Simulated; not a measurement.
# Work function of Au(531)

A slab of Au(531) between vacuum on both sides (r²SCAN, 12 × 12 k-points in the plane). The curve is the electrostatic potential energy of an electron, averaged over planes parallel to the surface; zero is the Fermi level.

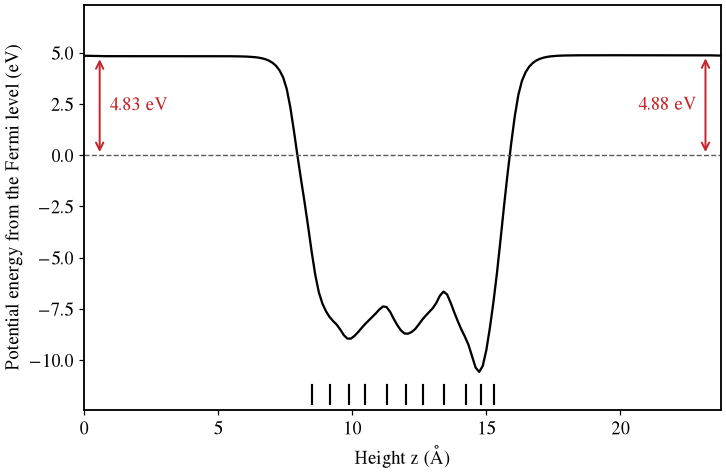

Away from the slab the potential is flat, and its height above the Fermi level is the work function: 4.88 eV on the upper face and 4.83 eV on the lower one. The difference of 0.05 eV is the step that the slab's dipole makes between its two sides. The ticks at the foot mark the 11 atomic layers, 6.8 Å from the first to the last. Near the lower face the layers keep the bulk's spacing, near the upper one they are relaxed. Near the atoms the curve depends on how their cores are smoothed; only its flat parts count here.

Values given without a source come from calculations.

Measured cost: 11 min on 4 threads of Arm Neoverse V1, shared host (SCF and DOS, r2SCAN, Au, 11 atoms, k-mesh 12×12×1, cutoff 500 eV).
